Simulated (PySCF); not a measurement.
**CH₁₁N₂Si₃ (SMILES N[Si](C[SiH3])N[SiH3]) (doublet): density, localisation and related maps**

Input

```
{"job": {"kind": "epr"}, "charge": 0, "multiplicity": 2}
Si     1.405389     0.071680     0.090246
N      0.567517     1.255849     1.062714
Si    -0.729823     0.909241     2.183326
C      0.889987     0.098869    -1.729635
Si    -0.888962    -0.441630    -2.046088
N      0.845267    -1.443420     0.741028
H      0.962927     2.189560     1.115540
H     -0.311887     0.026853     3.320227
H     -1.900686     0.270841     1.514877
H     -1.154034     2.220028     2.766961
H      1.013913     1.134778    -2.089439
H      1.575761    -0.525960    -2.326962
H     -1.837926     0.334820    -1.195217
H     -1.263988    -0.233856    -3.481377
H     -1.051068    -1.898153    -1.744783
H      0.764867    -2.259671     0.143737
H      1.095291    -1.714983     1.686581
```

Run with:

```sh
OMP_NUM_THREADS=1 python cluster_run.py task.json out
```

Geometry: PBE0-D3(BJ)/def2-SVP.

Computed with PySCF 2.14.0, density-fitted response routines, UKS B3LYP, IGLO-III on C N Si, pcH-1 on H, non-relativistic, mean-field spin-orbit, GIAO.

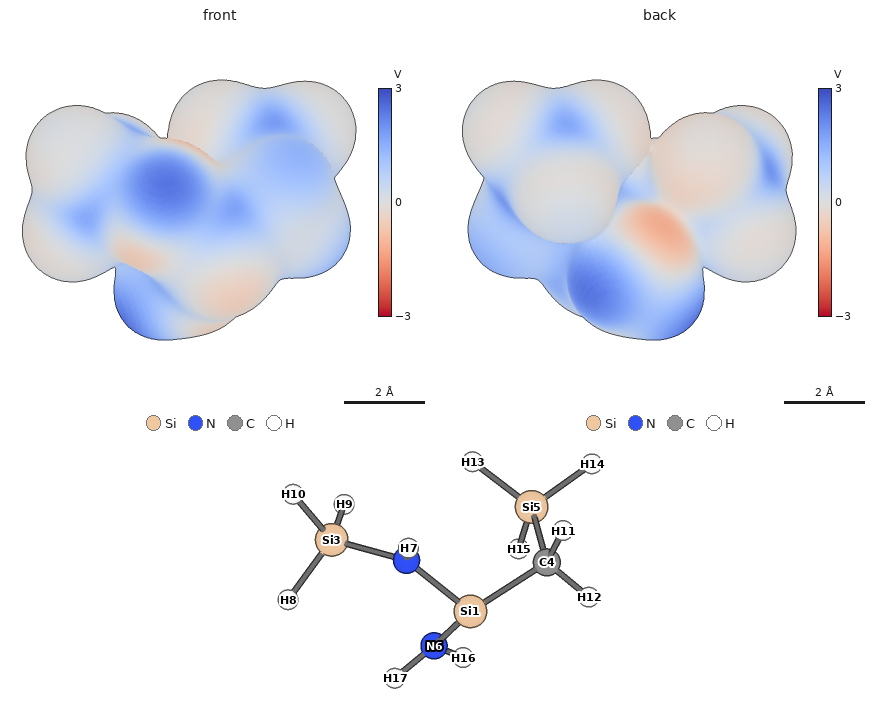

Figure 1. The molecular electrostatic potential painted on the density surface at 0.004 e/bohr³, seen from the front and from behind; the colour scale runs from red (negative) to blue (positive). The bare structure is drawn below in the same view.

Q: Where is the surface potential most negative and most positive?

A: The most negative region (about −1.0 V) lies over N6, the most positive (about +2.4 V) over H7, H16 and H17. N6 is a likely acceptor of a hydrogen bond.

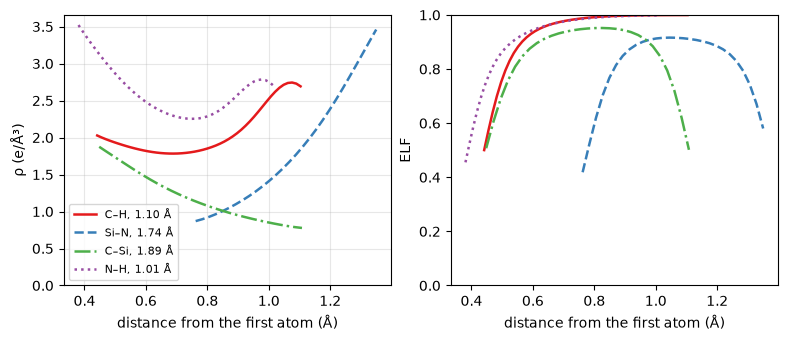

Figure 2. Total electron density and ELF along straight lines between neighbouring atoms. The curves leave out the atomic cores.

Q: What can be read from the curves?

A: C–H (1.10 Å): the density is about 1.9 e/Å³ at the midpoint; the ELF climbs to about 1 towards the hydrogen, as it does in any bond to H: an ordinary covalent bond to hydrogen.
Si–N (1.74 Å): ρ at the midpoint is about 1 e/Å³; the ELF peaks at about 0.90 between the atoms, as expected for a polar covalent bond.
C–Si (1.89 Å): ρ at the midpoint is about 0.9 e/Å³; the ELF peaks at about 0.95 between the atoms (a shared electron pair).
N–H (1.01 Å): the density is about 2.8 e/Å³ at the midpoint; the ELF climbs to about 1 towards the hydrogen: an ordinary covalent bond to hydrogen.

The PySCF run behind this (17 atoms in its input) took 81 s of wall time on one thread of Intel Xeon 6975P-C, with a peak memory of 1.4 GiB. The host was shared with other jobs.
